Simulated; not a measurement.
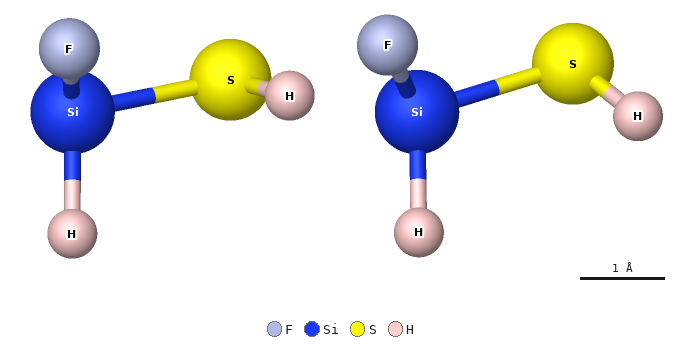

Two geometries of SiH₂SF (multiplicity 2), drawn at one scale. One is the start of a relaxation, the other its converged end. Style: ball-and-stick. Shown at a tilt.

The calculation used UKS PBE0/6-31G* in the program. Set-up: collinear spin; force threshold 0.02 eV/Å; at most 50 steps.

Which one is relaxed?

The right one is the relaxed one. The run was meant to prepare an end point of a later path (hydrogen shift) calculation, from a guessed geometry; whether the relaxed structure still is that end point isn't judged here. The energy falls by 6.15 kJ/mol in 12 accepted moves (16 points after the start). Largest force component: 0.7 eV/Å at the start, 0.008 eV/Å at the end. The line search rejected the trial steps at points 1, 9, 11, 12 of the run, counted from 0. The forces were under the threshold at step 8 (counted from 0), but the run went on from there. The largest move after the best rigid fit is that of an H atom, 0.32 Å. By element the largest moves are H 0.32 Å, F 0.27 Å, S 0.20 Å, Si 0.06 Å. Some distances before and after: F–Si 1.590 → 1.614 Å, S–Si 2.123 → 2.136 Å. Bond angles that change, for instance: F–Si–S 106.9° → 112.6°, S–Si–H 105.0° → 110.2°. Among other motions, groups turn about S–Si by about 30°.

The PBE0/6-31G* relaxation behind this (5 atoms in its input) took 47 s of wall time on one thread of Arm Neoverse V1, with a peak memory of 0.14 GiB. Command: `dft run input.yaml --threads 1 --pin off --max-ram 2048MiB --backend cpu --events-out ev --progress --plain --runs-dir out`. The host was shared, and the program was a development build.
